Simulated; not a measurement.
# Bands of 2H-WSe₂ bilayer, 2H (AA') along high-symmetry lines

2H-WSe₂ bilayer, 2H (AA'), with a = 3.282 Å in the plane. These bands were calculated with the PBE functional (a plane-wave cutoff of 420 eV and 18 × 18 × 1 k-points). Zero is the top of the valence band.

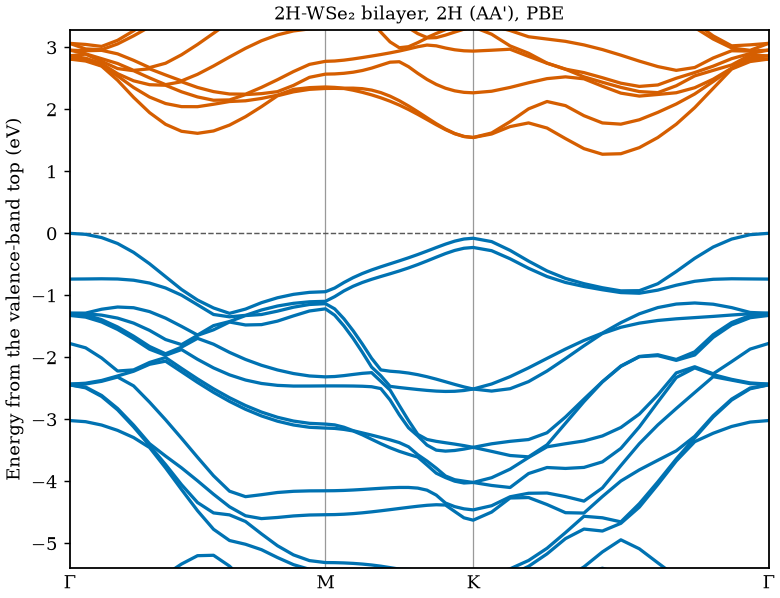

## Questions

1. Where on the path is the highest filled state?
2. Where is the bottom of the conduction band?
3. Is the gap on this path direct, and how large is it?

## Answers

1. At Γ.
2. Between K and Γ (about 44 % of the way from K).
3. Indirect, 1.28 eV; the smallest vertical gap is 1.62 eV.

PBE as a rule gives too small a gap, so the measured one is probably larger. Spin–orbit coupling is left out.

Measured cost: 25 s on 4 threads of Intel Xeon at 2.70GHz, shared host (SCF, bands and DOS, PBE-D3(BJ), WSe2, 6 atoms, k-mesh 18×18×1, cutoff 420 eV).
